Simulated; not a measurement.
# SrHfO3 (model cell, started as cubic perovskite with Hf in the octahedra): following an unstable mode, part 2 of 3

Wanted: the energy along a soft mode of SrHfO3 (model cell, started as cubic perovskite with Hf in the octahedra) and the structure at the end.

DFT LDA, scalar-relativistic, plane waves, PAW; PAW set soft_1.

So far, highest frequency on the path or at a solved wavevector (cm⁻¹): step 2 (phonons on a q mesh) 893. Also lowest frequency on the path (cm⁻¹): step 2 -187.

The structure was built from a prototype and need not be the compound's stable phase.

### 4. The mode frozen in, largest atomic shift 0.45 Å

The atoms are moved along the unstable eigenvector, the largest shift by 0.45 Å, with the cell fixed.

Contents of input.yaml:

```yaml
crystal:
  lattice:
    - [4.0685590772, 4.0685590772, 0.0]
    - [4.0685590772, 0.0, 4.0685590772]
    - [4.0685590772, 0.0, -4.0685590772]
  atoms:
    - { symbol: Sr, position: [0.0, 0.0, 0.0] }
    - { symbol: Sr, position: [0.0, 0.5, 0.5] }
    - { symbol: Hf, position: [0.5, 0.25, 0.75] }
    - { symbol: Hf, position: [0.5, 0.75, 0.25] }
    - { symbol: O, position: [0.5782090282, -0.0782090282, -0.0782090282] }
    - { symbol: O, position: [0.4217909718, 0.5782090282, 0.5782090282] }
    - { symbol: O, position: [0.0, 0.4608954859, 0.0391045141] }
    - { symbol: O, position: [0.0, 0.0391045141, 0.4608954859] }
    - { symbol: O, position: [0.5, 0.0391045141, 0.4608954859] }
    - { symbol: O, position: [0.5, 0.4608954859, 0.0391045141] }
kpoints:
  mp_grid: { grid: [6, 6, 6] }
hamiltonian:
  xc: lda
  pseudopotentials: { kind: paw, paw: { folder: soft_1 }, xc_functional: pbe }
scf:
  occupations: { method: gaussian, width: 0.02 }
output:
  forces: true
  stress: true
  eigenvalues: true
```

The run is started by

```console
dft run input.yaml --threads 8 --pin off --max-ram 16384MiB --backend cpu --events-out ev --progress --plain --runs-dir out
```

Numbers of over 12 decimals in the logs are rounded to 6 here.

What it wrote:

```text
[...]
Crystal: 10 atoms, lattice volume = 134.695 Å³
Basis set: ecut = 420 eV, 2685 PW (Γ)
Bands: 65, of which v1, the nominal top of the filled ones, is band 54 counted from 1 (53 counted from 0)
Symmetry: 8 space group operations
[...]
k-points: 46 of 216
[...]
k-point 0: bands = [... 50 lower, 10.0400, 10.0631, 10.0885, 10.1696, 14.1435, 14.3220, 14.3888, 15.2265, ... 5 higher]
  k-point 1: bands = [... 50 lower, 9.8723, 9.9868, 10.0302, 10.0485, 14.4395, 14.6124, 14.6648, 15.6031, ... 5 higher]
  k-point 2: bands = [... 50 lower, 9.6111, 9.8682, 9.9436, 9.9669, 15.1567, 15.2545, 15.3433, 16.3645, ... 5 higher]
  k-point 45: bands = [... 50 lower, 9.5061, 9.5684, 9.7818, 10.0134, 15.1851, 15.8934, 16.3055, 16.5511, ... 5 higher]
[key lines of the parts left out:]
SCF converged after 10 iterations
Free energy (F): -41194.756829 eV
Fermi energy:    12.170740 eV
P = ⅓ Tr σ = -3.7075 GPa (-37.075 kbar)
```

Elapsed: 4.3 s, on 8 threads of Arm Neoverse V2, shared host; peak memory 0.83 GiB.

This step gave:

```
pressure                         : -3.708 GPa
gap on the k-mesh                : 3.946 eV
energy from the undistorted cell : -41.05 meV/atom
```

The energy, extrapolated to zero smearing, is -41.05 meV/atom against the undistorted cell.

The run ends at a pressure of -3.71 GPa, with forces up to 0.40 eV/Å.

### 5. Energy along the mode, all amplitudes (two of the runs are shown above)

An imaginary frequency means negative curvature, so the energy should fall and then rise again as anharmonic terms take over.

This step gave:

- depth at the lowest point sampled: 41.05 meV/atom
- largest atomic shift at that point: 0.45 Å

The energy from the parent by largest atomic shift:

```
largest atomic shift (Å)  energy from the parent (meV/atom)
                   0.000                                  0
                   0.040                             -0.655
                   0.080                              -2.58
                   0.140                              -7.63
                   0.220                              -17.3
                   0.320                              -30.9
                   0.450                              -41.0
                   0.600                              -20.1
```

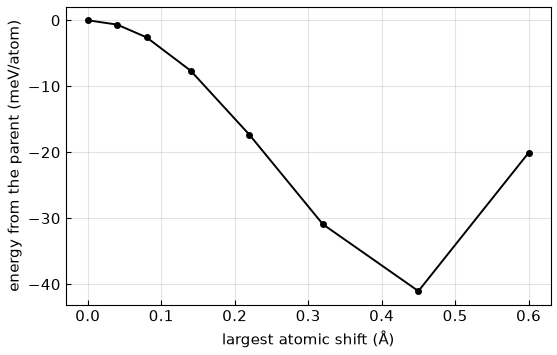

Energy from the parent against largest atomic shift.

Displacement at unit largest shift by atom:

```
atom   x (Å)   y (Å)   z (Å)   size
 Sr1   0.000   0.000   0.000  0.000
 Sr2   0.000   0.000   0.000  0.000
 Hf3   0.000   0.000   0.000  0.000
 Hf4   0.000   0.000   0.000  0.000
  O5  -0.707   0.707   0.000  1.000
  O6   0.707  -0.707   0.000  1.000
  O7   0.000   0.000  -0.707  0.707
  O8   0.000   0.000   0.707  0.707
  O9   0.000   0.000   0.707  0.707
 O10   0.000   0.000  -0.707  0.707
```

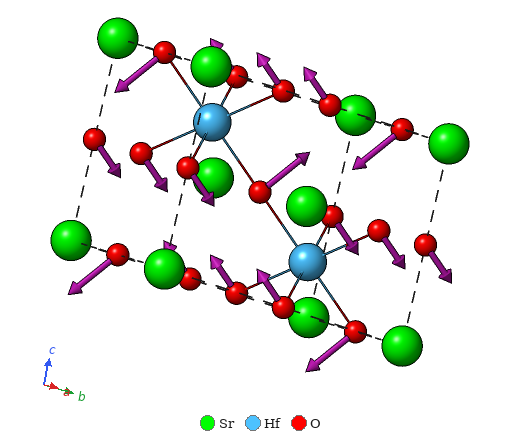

Displacement at unit largest shift as arrows, the longest 1.000 Å. Some periodic images of atoms are drawn too.

The lowest of the steps tried is at 0.45 Å, 41.0 meV/atom below the parent; the bottom of the well need not coincide with a step.

### 6. Relaxation from the frozen mode

Starting from the lowest point found, all atoms and the cell are let go, so that strain and other modes of the same symmetry can join in.

input.yaml: that of step 4 with these lines changed.

```diff
@@ -22,3 +22,3 @@
 scf:
-  occupations: { method: gaussian, width: 0.02 }
+  occupations: { method: fixed }
 output:
@@ -27 +27,6 @@
   eigenvalues: true
+relax:
+  adjacent_minimum: "off"
+  f_tol: 0.002
+  max_steps: 120
+  cell: { stress_tol: 0.03 }
```

What it wrote:

```text
[...]
Crystal: 10 atoms, lattice volume = 134.695 Å³
Basis set: ecut = 420 eV, 2685 PW (Γ)
Bands: 65, of which v1, the nominal top of the filled ones, is band 54 counted from 1 (53 counted from 0)
Symmetry: 8 space group operations
[...]
k-points: 46 of 216
[...]
SCF iter   1: F=—  HF=-41197.422146 eV  |F-HF|=—  |Δ(HF+E_count)|=         —  Δρ=9.17e-2  dr2=9.26e0  ethr=3.10e-3  ⟨swp⟩=5.1  Hψ=10260  notcnv=0  defer=350
[...]
SCF iter  10: F=-41194.756829 eV  HF=-41194.756829 eV  |F-HF|=1.06e-8  |Δ(HF+E_count)|=   6.63e-7  Δρ=6.61e-6  dr2=5.34e-8  ethr=9.26e-11  ⟨swp⟩=15.6  Hψ=20929  notcnv=0
SCF 1 converged in 10 iterations: F = -41194.756829 eV  dr2 = 5.34e-8
[...]
relax step   1: F+E_penalty+E_count = -41194.75682907 eV  Δ(F+E_penalty+E_count) = +0.000e0 eV  max|allowed force component| = 2.812e-1 eV/Å  Δτ_max = 0.0000 Å  P = -3.708 GPa  Ω = 134.695 Å³  (10 SCF iters, dr2 threshold 1.00e-7 eV, accepted)
Crystal: 10 atoms, lattice volume = 129.921 Å³
Basis set: ecut = 420 eV, 2589 PW (Γ)
[...]
iter 1 solved again at ethr=1.32e-4 eV; its pass at ethr=3.10e-3 eV (dr2=1.42e-1 eV) is discarded
[...]
SCF iter   7: F=-41194.820783 eV  HF=-41194.820783 eV  |F-HF|=7.29e-7  |Δ(HF+E_count)|=   5.51e-7  Δρ=2.37e-5  dr2=5.21e-7  ethr=9.26e-10  ⟨swp⟩=14.8  Hψ=20280  notcnv=0
SCF 2 converged in 7 iterations: F = -41194.820783 eV  dr2 = 5.21e-7
[...]
relax step   2: F+E_penalty+E_count = -41194.82078274 eV  Δ(F+E_penalty+E_count) = -6.395e-2 eV  max|allowed force component| = 2.671e-1 eV/Å  Δτ_max = 0.1009 Å  P = +2.423 GPa  Ω = 129.921 Å³  energy of the carried Pulay correction = +1.506e-2 eV  (7 SCF iters, dr2 threshold 1.00e-6 eV, accepted)
Crystal: 10 atoms, lattice volume = 130.914 Å³
Basis set: ecut = 420 eV, 2637 PW (Γ)
[...]
SCF iter   7: F=-41194.849615 eV  HF=-41194.849615 eV  |F-HF|=1.63e-7  |Δ(HF+E_count)|=   2.06e-7  Δρ=1.45e-5  dr2=2.24e-7  ethr=9.26e-10  ⟨swp⟩=13.5  Hψ=17543  notcnv=0
SCF 3 converged in 7 iterations: F = -41194.849615 eV  dr2 = 2.24e-7
relax step   3: F+E_penalty+E_count = -41194.84961461 eV  Δ(F+E_penalty+E_count) = -2.883e-2 eV  max|allowed force component| = 8.814e-2 eV/Å  Δτ_max = 0.0549 Å  P = +0.824 GPa  Ω = 130.914 Å³  energy of the carried Pulay correction = +1.188e-2 eV  (7 SCF iters, dr2 threshold 1.00e-6 eV, accepted)
[...]
relax step   4: F+E_penalty+E_count = -41194.85341332 eV  Δ(F+E_penalty+E_count) = -3.799e-3 eV  max|allowed force component| = 2.806e-2 eV/Å  Δτ_max = 0.0141 Å  P = +0.100 GPa  Ω = 131.436 Å³  energy of the carried Pulay correction = +1.022e-2 eV  (6 SCF iters, dr2 threshold 1.00e-6 eV, accepted)
[...]
relax step   5: F+E_penalty+E_count = -41194.85410086 eV  Δ(F+E_penalty+E_count) = -6.875e-4 eV  max|allowed force component| = 8.010e-3 eV/Å  Δτ_max = 0.0085 Å  P = +0.032 GPa  Ω = 131.383 Å³  energy of the carried Pulay correction = +1.039e-2 eV  (6 SCF iters, dr2 threshold 1.48e-7 eV, accepted)
[...]
relax step   6: F+E_penalty+E_count = -41194.85406026 eV  Δ(F+E_penalty+E_count) = +4.060e-5 eV  max|allowed force component| = 1.489e-3 eV/Å  Δτ_max = 0.0020 Å  P = -0.025 GPa  Ω = 131.438 Å³  energy of the carried Pulay correction = +1.022e-2 eV  (4 SCF iters, dr2 threshold 1.43e-7 eV, accepted)
[...]
relax step   7: F+E_penalty+E_count = -41194.85412084 eV  Δ(F+E_penalty+E_count) = -6.058e-5 eV  max|allowed force component| = 4.534e-5 eV/Å  Δτ_max = 0.0003 Å  P = -0.000 GPa  Ω = 131.419 Å³  energy of the carried Pulay correction = +1.028e-2 eV  (4 SCF iters, dr2 threshold 3.43e-9 eV, accepted)
[...]
relax step   8: F+E_penalty+E_count = -41194.84522358 eV  Δ(F+E_penalty+E_count) = +8.897e-3 eV  max|allowed force component| = 3.545e-4 eV/Å  Δτ_max = 0.0000 Å  P = -0.118 GPa  Ω = 131.419 Å³  stress off target by 1.45e-1 GPa  SCF on the basis re-selected at this cell (its energy is not comparable with the rows above)  (7 SCF iters)
[...]
relax step   9: F+E_penalty+E_count = -41194.84553653 eV  Δ(F+E_penalty+E_count) = -3.130e-4 eV  max|allowed force component| = 2.495e-4 eV/Å  Δτ_max = 0.0005 Å  P = +0.000 GPa  Ω = 131.332 Å³  energy of the carried Pulay correction = +2.770e-4 eV  (4 SCF iters, dr2 threshold 5.24e-8 eV, accepted)
[...]
SCF iter   1: F=—  HF=-41194.845270 eV  |F-HF|=—  |Δ(HF+E_count)|=         —  Δρ=8.55e-6  dr2=4.36e-8  ethr=1.04e-6  ⟨swp⟩=3.8  Hψ=18645  notcnv=0  defer=414
eigensolver tolerance schedule: the retry pair's looser diagonalisation over-reported the residual by 25657.68 of it (diagonalisation noise at an unbounded share of the residual, at the tolerance the schedule requests for it); recorded, not acted on — ethr = c·dr2/N_el stays at c = 1.0e-1
[...]
SCF iter   2: F=—  HF=-41194.845268 eV  |F-HF|=—  |Δ(HF+E_count)|=   2.55e-6  Δρ=5.78e-6  dr2=3.45e-8  ethr=4.03e-11  ⟨swp⟩=4.1  Hψ=8941  notcnv=0  defer=407
[...]
SCF iter   7: F=-41194.845268 eV  HF=-41194.845268 eV  |F-HF|=0.00e0  |Δ(HF+E_count)|=  1.46e-11  Δρ=2.01e-8  dr2=5.35e-13  ethr=1.00e-12  ⟨swp⟩=4.0  Hψ=11658  notcnv=0
SCF 10 converged in 7 iterations: F = -41194.845268 eV  dr2 = 5.35e-13
relax step  10: F+E_penalty+E_count = -41194.84526762 eV  Δ(F+E_penalty+E_count) = +2.689e-4 eV  max|allowed force component| = 2.485e-4 eV/Å  Δτ_max = 0.0000 Å  P = -0.002 GPa  Ω = 131.332 Å³  stress off target by 4.85e-3 GPa  SCF on the basis re-selected at this cell (its energy is not comparable with the rows above)  (7 SCF iters)
[...]
SCF converged after 7 iterations
Free energy (F): -41194.845268 eV
[...]
Internal energy: -41194.845268 eV  (E = F + TS)
E sigma→0 (E₀):  -41194.845268 eV
Fermi energy:    10.526460 eV
[...]
--- Forces (eV/Å), atoms counted from 1 ---
  atom   1  Sr    -0.00024848     0.00024848     0.00000000
  atom   2  Sr     0.00024848    -0.00024848     0.00000000
  atom   3  Hf    -0.00000000     0.00000000     0.00000000
  atom   4  Hf    -0.00000000    -0.00000000    -0.00000000
  atom   5  O     -0.00023251     0.00023251     0.00000000
  atom   6  O      0.00023251    -0.00023251    -0.00000000
  atom   7  O      0.00000000     0.00000000    -0.00007692
  atom   8  O     -0.00000000     0.00000000     0.00007692
  atom   9  O     -0.00000000     0.00000000     0.00007692
  atom  10  O      0.00000000     0.00000000    -0.00007692
  max |Σ_I F_I| component: 4.34e-19 eV/Å
--- Stress (GPa, compression-positive) ---
       -0.001815      -0.003040       0.000000
       -0.003040      -0.001815      -0.000000
        0.000000      -0.000000      -0.001134
  P = ⅓ Tr σ = -0.0016 GPa (-0.016 kbar)
--- Band table (eV; the first three rows and the last of 46) ---
  k-point 0: bands = [... 50 lower, 10.2700, 10.3491, 10.4619, 10.5265, 14.4817, 14.7775, 14.8916, 15.7423, ... 7 higher]
  k-point 1: bands = [... 50 lower, 10.2210, 10.2715, 10.3482, 10.3779, 14.7756, 15.0730, 15.1548, 16.0912, ... 7 higher]
  k-point 2: bands = [... 50 lower, 10.0111, 10.1215, 10.2906, 10.3395, 15.5016, 15.7216, 15.8114, 16.7792, ... 7 higher]
  k-point 45: bands = [... 50 lower, 9.8628, 9.9098, 10.1427, 10.3453, 15.6249, 16.2615, 16.6252, 16.9513, ... 7 higher]
--- Relaxed structure (8 steps of the walk, 8 accepted, 2 SCFs on fresh bases) ---
  F+E_penalty+E_count = -41194.84526762 eV   max|allowed force component| = 2.485e-4 eV/Å   (the final SCF, on the basis selected at the relaxed cell)
  cell:  # Å, volume = 131.3319 Å³
    - [4.036960, 4.036960, 0.0]
    - [4.047013, -0.010052, 4.009347]
    - [4.047013, -0.010052, -4.009347]
  atoms:
    - { symbol: Sr, position: [-0.010717, 0.010717, 0.010717] }
    - { symbol: Sr, position: [0.010717, 0.489283, 0.489283] }
    - { symbol: Hf, position: [0.500000, 0.250000, 0.750000] }
    - { symbol: Hf, position: [0.500000, 0.750000, 0.250000] }
    - { symbol: O, position: [0.583028, -0.083028, -0.083028] }
    - { symbol: O, position: [0.416972, 0.583028, 0.583028] }
    - { symbol: O, position: [0.0, 0.454258, 0.045742] }
    - { symbol: O, position: [0.0, 0.045742, 0.454258] }
    - { symbol: O, position: [0.500000, 0.045742, 0.454258] }
    - { symbol: O, position: [0.500000, 0.454258, 0.045742] }
```

It took 37 s on 8 threads; peak memory 0.86 GiB; 4.7 min of CPU time.

Relaxation path:

```
step  energy less that of the first step (eV)  largest force component (eV/Å)  pressure (GPa)  volume (Å³)
   1                                   0.0000                          0.2812           -3.71       134.70
   2                                  -0.0640                          0.2671            2.42       129.92
   3                                  -0.0928                          0.0881            0.82       130.91
   4                                  -0.0966                          0.0281            0.10       131.44
   5                                  -0.0973                          0.0080            0.03       131.38
   6                                  -0.0972                          0.0015           -0.03       131.44
   7                                  -0.0973                          0.0000            0.00       131.42
  8*                                  -0.0884                          0.0004           -0.12       131.42
   9                                  -0.0887                          0.0003            0.00       131.33
 10*                                  -0.0884                          0.0002            0.00       131.33
```

Relaxation steps marked * repeat the geometry before them on a plane-wave basis chosen anew for their cell, so energy and pressure can jump there.

Forces are held to the 8 operations that the run works with; a distortion that breaks them can't arise in this run.

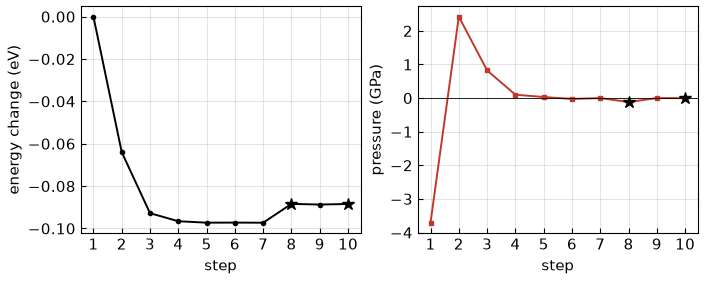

Energy and pressure along the relaxation. Stars mark steps on a basis chosen anew.

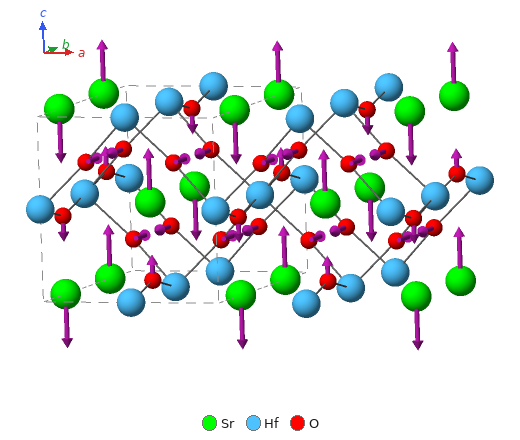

Displacements in the relaxation, exaggerated, measured against the changing cell; the longest in the cell stands for 0.06 Å. 2×1×1 conventional cells are drawn. Some periodic images of atoms are drawn too.

```csv
"conventional cell, symmetrised",before,after,change
a (Å),5.754,5.709,-0.8 %
b (Å),8.137,8.019,-1.5 %
c (Å),5.754,5.738,-0.3 %
volume (Å³/atom),13.47,13.13,-2.5 %
```

The atoms that moved most (Å, as changes of fractional coordinates times the final cell):

```csv
atom,dx,dy,dz,length
Sr2,-0.043,0.043,0.000,0.061
Sr1,0.043,-0.043,0.000,0.061
O8,0.000,0.000,0.053,0.053
O7,0.000,0.000,-0.053,0.053
O9,0.000,0.000,0.053,0.053
O10,0.000,0.000,-0.053,0.053
O6,0.020,-0.020,0.000,0.028
O5,-0.020,0.020,0.000,0.028
```

Numbers from this step:

```yaml
pressure: -0.001588 GPa
gap_on_the_k_mesh: 3.955 eV
volume_per_atom: 13.13 Å³
```

The distorted start has space group Imma; the relaxation ends in Imma.

### 7. The new phase in its own primitive cell

The relaxed structure is symmetrised, reduced to its primitive cell and relaxed tightly, as its phonons need.

input.yaml, the sections that differ from step 6:

```yaml
crystal:
  lattice:
    - [-2.8545621022, 4.0093474045, 2.8687781587]
    - [2.8545621022, -4.0093474045, 2.8687781587]
    - [2.8545621022, 4.0093474045, -2.8687781587]
  atoms:
    - { symbol: Sr, position: [0.7607165294, 0.0107165294, 0.75] }
    - { symbol: Sr, position: [0.2392834706, 0.9892834706, 0.25] }
    - { symbol: Hf, position: [0.5, 0.5, 0.0] }
    - { symbol: Hf, position: [0.0, 0.5, 0.5] }
    - { symbol: O, position: [0.6669720712, 0.4169720712, 0.25] }
    - { symbol: O, position: [0.3330279288, 0.5830279288, 0.75] }
    - { symbol: O, position: [0.7957420254, 0.0, 0.2957420254] }
    - { symbol: O, position: [0.2042579746, 0.0, 0.7042579746] }
    - { symbol: O, position: [0.2042579746, 0.5, 0.2042579746] }
    - { symbol: O, position: [0.7957420254, 0.5, 0.7957420254] }
relax:
  adjacent_minimum: "off"
  f_tol: 0.001
  max_steps: 60
  cell: { stress_tol: 0.01 }
# kpoints, hamiltonian, scf, output: as in step 6
```

What it wrote:

```text
[...]
Crystal: 10 atoms, lattice volume = 131.332 Å³
Basis set: ecut = 420 eV, 2637 PW (Γ)
Bands: 65, of which v1, the nominal top of the filled ones, is band 54 counted from 1 (53 counted from 0)
Symmetry: 8 space group operations
[...]
k-points: 46 of 216
[...]
- { symbol: Hf, position: [0.5, 0.5, 0.0] }
    - { symbol: Hf, position: [0.0, 0.5, 0.5] }
    - { symbol: O, position: [0.6669720712, 0.4169720712, 0.25] }
    - { symbol: O, position: [0.3330279288, 0.583028, 0.750000] }
    - { symbol: O, position: [0.7957420254, 5.551115123125783e-17, 0.295742] }
    - { symbol: O, position: [0.204258, 5.551115123125783e-17, 0.7042579746] }
    - { symbol: O, position: [0.204258, 0.5, 0.2042579746] }
    - { symbol: O, position: [0.7957420254, 0.500000, 0.795742] }
[key lines of the parts left out:]
SCF converged after 9 iterations
Free energy (F): -41194.845268 eV
Fermi energy:    10.526460 eV
P = ⅓ Tr σ = -0.0016 GPa (-0.016 kbar)
```

Elapsed: 9.6 s, on 8 threads; peak memory 0.84 GiB; 72 s of CPU time.

Little changed from the start: no atom moved by 0.005 Å and no cell edge by 0.1 %.

Numbers from this step:

* pressure: -0.001585 GPa
* direct gap on mesh: 3.955 eV

The largest force component left is 0.35 meV/Å and the pressure is -0.002 GPa, within the tolerances set. The cell now holds 13.13 Å³/atom.

(Continued in part 3 of 3.)

[Logs are printed without paths, hosts, clocks, repeated set-up lines and the standing remarks that a program may print on its own settings, such as how far it seeks lower states.]

[Hosts, paths, dates, database ids (printed as entryN), source tags and the programs' standing remarks are cut or masked in the printed files.]
